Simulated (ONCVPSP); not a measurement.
## Run report: Pb, pseudopotential generation

Lead (Pb, Z = 82), core [Xe] 4f14, reference valence 5d10 6s2 6p2, valence charge 14. Level asked for: ONCV potential, PBEsol, scalar-relativistic, made with ONCVPSP 4.0.1.

**Input**
```
# ATOM AND REFERENCE CONFIGURATION
# atsym  z   nc   nv     iexc    psfile
  Pb 82.00   12    3  -116133      upf
#
#   n    l    f
    1    0    2.00
    2    0    2.00
    2    1    6.00
    3    0    2.00
    3    1    6.00
    3    2   10.00
    4    0    2.00
    4    1    6.00
    4    2   10.00
    4    3   14.00
    5    0    2.00
    5    1    6.00
    5    2   10.00
    6    0    2.00
    6    1    2.00
#
# PSEUDOPOTENTIAL AND OPTIMIZATION
# lmax
    2
#
#   l,   rc,      ep,       ncon, nbas, qcut
    0    1.65    0.00    4    8    3.90
    1    2.60    0.00    3    7    3.70
    2    1.30    0.00    5    8    7.70
#
# LOCAL POTENTIAL
# lloc, lpopt,  rc(5),   dvloc0
    4    5    0.90    3.00
#
# VANDERBILT-KLEINMAN-BYLANDER PROJECTORs
# l, nproj, debl
    0    2    0.40
    1    2    1.70
    2    2    2.60
#
# MODEL CORE CHARGE
# icmod, fcfact, rcfact
    0    0.00    0.00
#
# LOG DERIVATIVE ANALYSIS
# epsh1, epsh2, depsh
   -2.00    5.00    0.02
#
# OUTPUT GRID
# rlmax, drl
    6.00    0.01
#
# TEST CONFIGURATIONS
# ncnf
    4
# nvcnf
#   n    l    f
    3
    5    2   10.00
    6    0    2.00
    6    1    1.00
#
    3
    5    2   10.00
    6    0    2.00
    6    1    0.00
#
    3
    5    2   10.00
    6    0    1.00
    6    1    0.00
#
    3
    5    2   10.00
    6    0    1.00
    6    1    3.00
#
```

Launched with:
```bash
oncvpsp.x < Pb.dat > Pb.out
```

**Log (extracts)**
```
ONCVPSP  (Optimized Norm-Conservinng Vanderbilt PSeudopotential)
scalar-relativistic version 4.0.1

#   n    l    f        energy (Ha)
    1    0    2.00    -3.2379205E+03
    2    0    2.00    -5.7914536E+02
    2    1    6.00    -4.9673924E+02
    3    0    2.00    -1.3901794E+02
    3    1    6.00    -1.1539643E+02
    3    2   10.00    -9.1318287E+01
    4    0    2.00    -3.1460537E+01
    4    1    6.00    -2.3720614E+01
    4    2   10.00    -1.4769915E+01
    4    3   14.00    -4.8853617E+00
    5    0    2.00    -5.2988758E+00
    5    1    6.00    -3.1535426E+00
    5    2   10.00    -7.7766547E-01
    6    0    2.00    -4.4450995E-01
    6    1    2.00    -1.2923283E-01

Reference configufation results
  iterations    23
  all-electron total energy (Ha)   -2.08763193D+04

Begin loop to  construct optimized pseudo wave functions
and semi-local pseudopoentials for all angular momenta

WARNING wellstate: negative energy specified for n= 7 l=  0
WARNING scattering state with energy  0.25000000
WARNING will be used for the first projector

   Wellstate for l =  0  n =  7
     eigenvalue =   0.2500
     asymptotic potential =   0.7500
     half-point radius =  5.9615

Calculating optimized projector #   1

 for l=   0

    Fraction of norm inside rc  0.191051
    Optimizing pswf for qcut=   3.91 a_B^-1,  ecut=   7.64 Ha

optimize: ERROR ps0norm > uunorm, code will stop
```

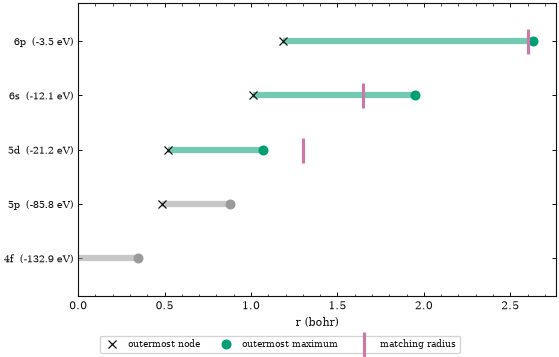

*Outer shells of the all-electron reference atom: each bar runs from the outermost node (or the nucleus) to the outermost maximum of u(r); the tick is the radius chosen for the pseudo-wave. Shells without a tick have no pseudo-wave of their own. Levels, nodes and maxima are from ld1.x, scalar-relativistic.*

- Radii against the shells: 5d: 1.30 bohr, outside the maximum; 6s: 1.65 bohr, between node and maximum; 6p: 2.60 bohr, between node and maximum.

**What the run reported**

- outcome: ended with an error
- hardware: 1 CPU thread, shared host

**What went wrong**

The generator stopped with the message “optimize: ERROR ps0norm > uunorm, code will stop”. In words: the continuity conditions at rc already need more norm inside rc than the all-electron wave has, so norm conservation cannot be met. It was at work on the s channel when it stopped.

Timing: the ONCVPSP run behind this lasted 0.34 s of wall time on one thread (processor not recorded).
